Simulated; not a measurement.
**Run report: Al₄P₄Cl, geometry relaxation (part 1 of 3)**

System: Al₄P₄Cl (slab, 9 atoms in the cell).
Method: DFT PBE+D3(BJ), scalar-relativistic, plane waves, PAW, PAW set soft_1, spin-polarised.

The input holds or restrains some coordinates. Forces given for the steps count only the free coordinates. Figures and captions count atoms from 1; the log counts them from 0 in places.

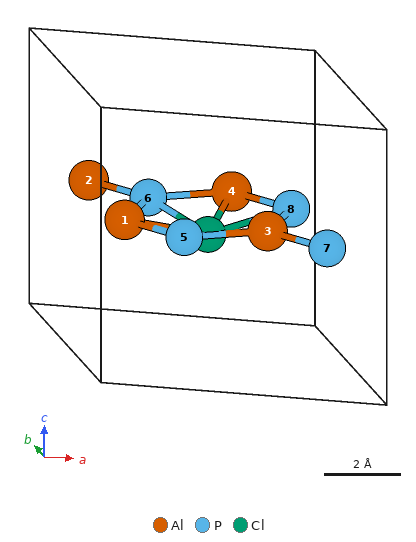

**Figure 1.** The input geometry (ball-and-stick view of the cell of the calculation, with the vacuum cut short, seen slightly off an axis; atoms are numbered from 1 in the order of the input). An atom can appear more than once, as a periodic image. Near neighbours in the periodic cell (some may lie outside the picture): Al has 1 Cl at 2.33 Å and 3 P at 2.27 Å; Al has 3 P at 2.27 Å; P has 3 Al at 2.27 Å and 1 Cl at 2.33 Å; P has 3 Al at 2.27 Å; Cl has 3 Al at 2.33 Å and 3 P at 2.33 Å.

The input:
```yaml
crystal:
  lattice:
    - [7.8526112915, -1.0e-10, 0.0]
    - [-3.9263056457, 6.8005608646, 0.0]
    - [0.0, 0.0, 15.5087508995]
  atoms:
    - { symbol: Al, position: [0.1666666667, 0.3333333333, 0.2584831574] }
    - { symbol: Al, position: [0.1666666667, 0.8333333333, 0.2584831574] }
    - { symbol: Al, position: [0.6666666667, 0.3333333333, 0.2584831574] }
    - { symbol: Al, position: [0.6666666667, 0.8333333333, 0.2584831574] }
    - { symbol: P, position: [0.3333333333, 0.1666666667, 0.2579189018] }
    - { symbol: P, position: [0.3333333333, 0.6666666667, 0.2579189018] }
    - { symbol: P, position: [0.8333333333, 0.1666666667, 0.2579189018] }
    - { symbol: P, position: [0.8333333333, 0.6666666667, 0.2579189018] }
    - { symbol: Cl, position: [0.5, 0.5, 0.222589459], spin: 1.0 }
basis:
  ecutwfc: 420
kpoints:
  mp_grid: { grid: [6, 6, 1] }
hamiltonian:
  xc: pbe
  pseudopotentials: { kind: paw, paw: { folder: soft_1 } }
  dispersion: d3bj
scf:
  occupations: { method: gaussian, width: 0.05 }
output:
  forces: true
  eigenvalues: true
  populations: true
  write_density: true
  write_potential: true
  elf: true
  volumetric_format: npy
magnetization:
  spin_polarized: true
relax:
  adjacent_minimum: "off"
  f_tol: 0.025
  max_steps: 16
  constraints: [{ sites: [0, 1, 2, 3, 4, 5, 6, 7] }, { sites: [8], fix: xy }]
efield:
  axis: 3
  dipole_correction: true
  ramp_width: 0.04
```

Hardware: 1 thread of Arm Neoverse V2, 24 GiB of memory available, shared host.

Launched with:
```bash
dft run input.yaml --threads 1 --pin off --max-ram 3072MiB --backend cpu --events-out ev --progress --plain --runs-dir out
```

The program's output:
```
Engine: dft, aarch64-unknown-linux-gnu
Pseudopotentials: kind: paw
Pseudopotential: Al, paw, valence charge 3, recommended cutoff 420 eV (normal), [file]
Pseudopotential: P, paw, valence charge 5, recommended cutoff 420 eV (normal), [file]
Pseudopotential: Cl, paw, valence charge 7, recommended cutoff 420 eV (normal), [file]
Functional definition: PBE
  parameter kappa = 0.804
  parameter beta = 0.06672455060314922
  exchange = pbe_x(kappa = kappa, mu = beta*pi^2/3)
  correlation = pbe_c(beta = beta)
Crystal: 9 atoms, lattice volume = 828.201 Å³
Basis set: ecut = 420 eV, 16149 PW (Γ), exchange–correlation on 108×108×216 points (8 copies of the dense FFT grid, shifted against one another)
Bands: 29, of which v1, the nominal top of the filled ones, is band 20 counted from 1 (19 counted from 0)
Symmetry: 6 space group operations
k-points: 7 of 36 (time reversal used)
Non-local potential: Al, projectors of the file, l = 0: 2, l = 1: 2, l = 2: 1
Non-local potential: P, projectors of the file, l = 0: 2, l = 1: 2, l = 2: 1
Non-local potential: Cl, projectors of the file, l = 0: 2, l = 1: 2, l = 2: 1
PAW form: soft (Blöchl's): semilocal exchange-correlation on the pseudo side does not see the compensation charge
PAW one-centre angular grid: Al, 110 points (default); XC on 64 Gauss nodes
PAW one-centre angular grid: P, 110 points (default); XC on 64 Gauss nodes
PAW one-centre angular grid: Cl, 110 points (default); XC on 64 Gauss nodes
Initial density: superposition of atomic densities (neutral atoms: chi_scale 0, normalization atom)
Starting moments: Σ|m| = 1 μB on 1 of 9 sites
Initial wavefunctions: pseudopotential atomic-orbital guess
Functional: x = pbe(κ = 0.804, μ = 0.2195149727645171), c = pbe(β = 0.06672455060314922)
SCF iter   1: F=—  HF=-6252.591966 eV  |F-HF|=—  |Δ(HF+E_count)|=         —  Δρ=1.34e-2 (↑1.34e-2 ↓1.24e-2)  dr2=8.76e0  dr2_m=1.60e-1  M=0.551 μB ∫|m|=0.567 μB  β_m=0.30  ethr=3.10e-3  p=-0.000 e·Å  D=-2.32e-8 V/Å  ΔV_dip=0.00 eV  dr2_dipole=7.44e-3  V_vac-E_F(+/−)=6.58/6.58 eV  ⟨swp⟩=14.1  Hψ=3293  notcnv=0
efield: sawtooth ramp at fractional position 0.7205 (placed from the atoms, in the widest stretch of the axis that holds none; the zero of the levels goes with the place), width 0.0400; the density the first Hamiltonian is built on has a dipole p = -0.000 e·Å; the dipole correction subtracts the counter field D = -2.32e-8 V/Å, which shifts the + side's vacuum level by +0.00 eV against the − side's; the planar-averaged density in the ramp window peaks in size at 1.6e-7 e/Å³
preconditioner: auto → LDOS  [metal: Δε(μ)=0.047 eV  Ē_g=8.484 eV  σ=0.050 eV  W_gap=0.48  n_scr=56 (ndim 8)  ℏωp=7.8 eV  f_vac=0.638  D(μ)=6.00/eV (n_scr^D=22)]
spin=Collinear: LDOS preconditioning applied to the charge; magnetization (m = ρ↑ − ρ↓) channel mixes plain (no charge-response kernel on spin).
SCF iter   2: F=—  HF=-6251.040036 eV  |F-HF|=—  |Δ(HF+E_count)|=    1.55e0  Δρ=9.17e-3 (↑9.17e-3 ↓8.04e-3)  dr2=3.57e0  dr2_m=9.03e-2  M=0.504 μB ∫|m|=0.519 μB  β_m=0.30  ethr=3.10e-3  p=-0.027 e·Å  D=-5.96e-3 V/Å  ΔV_dip=0.09 eV  dr2_dipole=1.86e-3  V_vac-E_F(+/−)=5.90/5.81 eV  ⟨swp⟩=2.1  Hψ=781  notcnv=0  defer=45  κ⁻¹=1.0e0(r=1)
SCF iter   3: F=—  HF=-6250.055208 eV  |F-HF|=—  |Δ(HF+E_count)|=   9.85e-1  Δρ=4.92e-3 (↑4.92e-3 ↓3.12e-3)  dr2=4.23e-1  dr2_m=5.35e-2  M=0.414 μB ∫|m|=0.432 μB  β_m=0.30  ethr=3.10e-3  p=-0.054 e·Å  D=-1.17e-2 V/Å  ΔV_dip=0.18 eV  dr2_dipole=2.00e-4  V_vac-E_F(+/−)=4.77/4.59 eV  ⟨swp⟩=3.4  Hψ=793  notcnv=0  defer=45  κ⁻¹=5.7e-3(r=2)
SCF iter   4: F=—  HF=-6250.064339 eV  |F-HF|=—  |Δ(HF+E_count)|=   9.13e-3  Δρ=3.67e-3 (↑3.67e-3 ↓1.93e-3)  dr2=2.36e-1  dr2_m=3.09e-2  M=0.373 μB ∫|m|=0.391 μB  β_m=0.30  ethr=1.08e-3  p=-0.047 e·Å  D=-1.03e-2 V/Å  ΔV_dip=0.16 eV  dr2_dipole=1.50e-3  V_vac-E_F(+/−)=4.62/4.46 eV  ⟨swp⟩=1.9  Hψ=548  notcnv=0  defer=45  κ⁻¹=2.0e-3(r=3)
SCF iter   5: F=—  HF=-6250.070560 eV  |F-HF|=—  |Δ(HF+E_count)|=   6.22e-3  Δρ=2.70e-3 (↑2.70e-3 ↓1.15e-3)  dr2=1.25e-1  dr2_m=1.79e-2  M=0.341 μB ∫|m|=0.359 μB  β_m=0.30  ethr=6.05e-4  p=-0.063 e·Å  D=-1.39e-2 V/Å  ΔV_dip=0.21 eV  dr2_dipole=7.33e-4  V_vac-E_F(+/−)=4.55/4.33 eV  ⟨swp⟩=2.0  Hψ=440  notcnv=0  defer=47  κ⁻¹=1.4e-3(r=4)
SCF iter   6: F=—  HF=-6250.061538 eV  |F-HF|=—  |Δ(HF+E_count)|=   9.02e-3  Δρ=1.99e-3 (↑1.99e-3 ↓8.27e-4)  dr2=6.29e-2  dr2_m=1.06e-2  M=0.321 μB ∫|m|=0.338 μB  β_m=0.30  ethr=3.19e-4  p=-0.084 e·Å  D=-1.84e-2 V/Å  ΔV_dip=0.29 eV  dr2_dipole=8.55e-5  V_vac-E_F(+/−)=4.55/4.27 eV  ⟨swp⟩=2.6  Hψ=560  notcnv=0  defer=47  κ⁻¹=1.6e-4(r=5)
SCF iter   7: F=—  HF=-6250.057948 eV  |F-HF|=—  |Δ(HF+E_count)|=   3.59e-3  Δρ=1.40e-3 (↑1.40e-3 ↓6.46e-4)  dr2=2.60e-2  dr2_m=6.01e-3  M=0.311 μB ∫|m|=0.327 μB  β_m=1.01  ethr=1.61e-4  p=-0.057 e·Å  D=-1.24e-2 V/Å  ΔV_dip=0.19 eV  dr2_dipole=8.77e-4  V_vac-E_F(+/−)=4.56/4.37 eV  ⟨swp⟩=2.9  Hψ=612  notcnv=0  defer=47
Mixer restart at iter 7: flushing history
spin-set hold released at iteration 7 (site moments contracting): the magnetisation degrees of freedom join the quasi-Newton model from the next iteration; the mixer history was flushed
SCF iter   8: F=—  HF=-6250.062756 eV  |F-HF|=—  |Δ(HF+E_count)|=   4.81e-3  Δρ=6.72e-4 (↑6.72e-4 ↓4.36e-4)  dr2=1.94e-2  dr2_m=1.92e-4  M=0.284 μB ∫|m|=0.297 μB  β_m=0.36  ethr=6.67e-5  p=-0.065 e·Å  D=-1.41e-2 V/Å  ΔV_dip=0.22 eV  dr2_dipole=2.25e-4  V_vac-E_F(+/−)=4.56/4.35 eV  ⟨swp⟩=1.4  Hψ=476  notcnv=0  defer=47
density mixer auto → msr1: a metal under ldos (density of states about μ 0.40 of a free-electron gas's, 56 screened modes)
SCF iter   9: F=—  HF=-6250.062209 eV  |F-HF|=—  |Δ(HF+E_count)|=   5.47e-4  Δρ=5.81e-4 (↑3.57e-4 ↓5.81e-4)  dr2=1.42e-2  dr2_m=2.15e-4  M=0.272 μB ∫|m|=0.285 μB  β_m=0.68  ethr=4.98e-5  p=-0.068 e·Å  D=-1.48e-2 V/Å  ΔV_dip=0.23 eV  dr2_dipole=9.28e-5  V_vac-E_F(+/−)=4.56/4.33 eV  ⟨swp⟩=1.6  Hψ=414  notcnv=0  defer=45
SCF iter  10: F=—  HF=-6250.060475 eV  |F-HF|=—  |Δ(HF+E_count)|=   1.73e-3  Δρ=2.41e-4 (↑2.41e-4 ↓2.29e-4)  dr2=3.47e-3  dr2_m=2.64e-6  M=0.271 μB ∫|m|=0.281 μB  β_m=0.76  ethr=3.64e-5  p=-0.075 e·Å  D=-1.64e-2 V/Å  ΔV_dip=0.25 eV  dr2_dipole=1.67e-5  V_vac-E_F(+/−)=4.59/4.34 eV  ⟨swp⟩=2.6  Hψ=633  notcnv=0  defer=45
SCF iter  11: F=—  HF=-6250.060014 eV  |F-HF|=—  |Δ(HF+E_count)|=   4.61e-4  Δρ=1.59e-4 (↑1.59e-4 ↓1.25e-4)  dr2=1.57e-3  dr2_m=5.01e-6  M=0.271 μB ∫|m|=0.282 μB  β_m=0.69  ethr=8.91e-6  p=-0.065 e·Å  D=-1.42e-2 V/Å  ΔV_dip=0.22 eV  dr2_dipole=1.26e-4  V_vac-E_F(+/−)=4.58/4.36 eV  ⟨swp⟩=2.7  Hψ=637  notcnv=0  defer=44
SCF iter  12: F=—  HF=-6250.059693 eV  |F-HF|=—  |Δ(HF+E_count)|=   3.21e-4  Δρ=6.95e-5 (↑6.12e-5 ↓6.95e-5)  dr2=2.01e-4  dr2_m=6.78e-6  M=0.269 μB ∫|m|=0.280 μB  β_m=0.79  ethr=4.02e-6  p=-0.070 e·Å  D=-1.54e-2 V/Å  ΔV_dip=0.24 eV  dr2_dipole=1.70e-7  V_vac-E_F(+/−)=4.60/4.36 eV  ⟨swp⟩=2.2  Hψ=577  notcnv=0  defer=44
SCF iter  13: F=—  HF=-6250.059689 eV  |F-HF|=—  |Δ(HF+E_count)|=   4.87e-6  Δρ=2.87e-5 (↑2.87e-5 ↓2.34e-5)  dr2=2.98e-5  dr2_m=2.21e-7  M=0.271 μB ∫|m|=0.283 μB  β_m=0.80  ethr=5.14e-7  p=-0.070 e·Å  D=-1.54e-2 V/Å  ΔV_dip=0.24 eV  dr2_dipole=7.06e-7  V_vac-E_F(+/−)=4.59/4.36 eV  ⟨swp⟩=2.3  Hψ=637  notcnv=0  defer=44
SCF iter  14: F=—  HF=-6250.059693 eV  |F-HF|=—  |Δ(HF+E_count)|=   4.33e-6  Δρ=9.19e-6 (↑9.19e-6 ↓7.68e-6)  dr2=3.85e-6  dr2_m=2.28e-8  M=0.272 μB ∫|m|=0.284 μB  β_m=0.73  ethr=4.01e-8  p=-0.071 e·Å  D=-1.55e-2 V/Å  ΔV_dip=0.24 eV  dr2_dipole=4.26e-8  V_vac-E_F(+/−)=4.59/4.35 eV  ⟨swp⟩=27.4  Hψ=4999  notcnv=0
SCF iter  15: F=-6250.059693 eV  HF=-6250.059693 eV  |F-HF|=1.40e-7  |Δ(HF+E_count)|=   1.41e-7  Δρ=2.44e-6 (↑2.44e-6 ↓2.17e-6)  dr2=2.00e-7  dr2_m=4.52e-9  M=0.272 μB ∫|m|=0.284 μB  ethr=9.86e-9  p=-0.071 e·Å  D=-1.55e-2 V/Å  ΔV_dip=0.24 eV  dr2_dipole=2.41e-10  V_vac-E_F(+/−)=4.59/4.35 eV  ⟨swp⟩=15.6  Hψ=3757  notcnv=0
SCF 1 converged in 15 iterations: F = -6250.059693 eV  dr2 = 2.00e-7
  greatest PAW one-centre occupation: 0.930 electrons in one spin orbital (limit 2), on the Cl atom at site 8 (counted from 0), in its partial waves of l = 0
relax step   1: F+E_penalty+E_count = -6250.05969315 eV  Δ(F+E_penalty+E_count) = +0.000e0 eV  max|allowed force component| = 3.905e0 eV/Å  Δτ_max = 0.0000 Å  (15 SCF iters, dr2 threshold 1.56e-5 eV, accepted)
Initial density: handed on by an earlier stage of this run
Starting moments: Σ|m| = 1 μB on 1 of 9 sites; this step starts from the density that it was given
Initial wavefunctions: those handed on with the density
iter 1 solved again at ethr=6.07e-5 eV; its pass at ethr=3.10e-3 eV (dr2=2.37e-2 eV) is discarded
```
